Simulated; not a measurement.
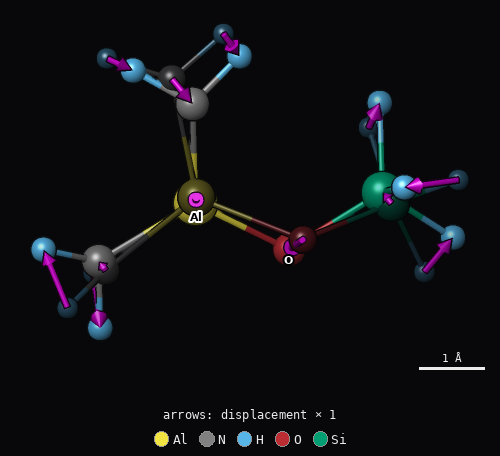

This is a relaxation of AlSiN2H7O. The starting structure is drawn faded, the final one solid; purple arrows show the displacements, at their true length. The two geometries are superimposed by the best rigid fit.

Style: ball-and-stick. Shown at a tilt.

The run prepares the start of a later molecular dynamics calculation, from a guessed geometry.

All numbers below come from RKS revPBE-D4/STO-3G. Settings: no spin polarisation; force threshold 0.02 eV/Å; at most 40 steps.

Describe the change and its energy.

The largest move after the best rigid fit is that of an H atom, 1.24 Å. Largest moves by element: H 1.24 Å, O 1.19 Å, N 0.51 Å, Al 0.36 Å, Si 0.23 Å. Near-neighbour distances that change, for instance: Al–N 1.920 → 1.758 Å, Al–O 1.780 → 1.717 Å, O–Si 1.680 → 1.710 Å, H–Si 1.460 → 1.469 Å. Bond angles that change, for instance: H–N–H 120.0° → 105.4°, H–N–H 120.0° → 106.8°, Al–O–Si 125.0° → 115.5°. Among other motions, groups turn about Al–O by about 65°, O–Si by about 60°. The energy falls by 1.639 eV in 25 geometry steps. Largest force component: 4.5 eV/Å at the start, 0.02 eV/Å at the end. The forces were under the threshold at step 21 (counted from 0), but the run went on from there.

Limits of the set-up: STO-3G is a minimal basis, so the numbers are rough.

Run time: the revPBE-D4/STO-3G relaxation behind this (12 atoms in its input) took 75 s (wall time) on one thread of Arm Neoverse V2, with a peak memory of 0.15 GiB. Launch command: `dft run input.yaml --threads 1 --pin off --max-ram 2048MiB --backend cpu --events-out ev --progress --plain --runs-dir out`. The host was shared, and the program was a development build.
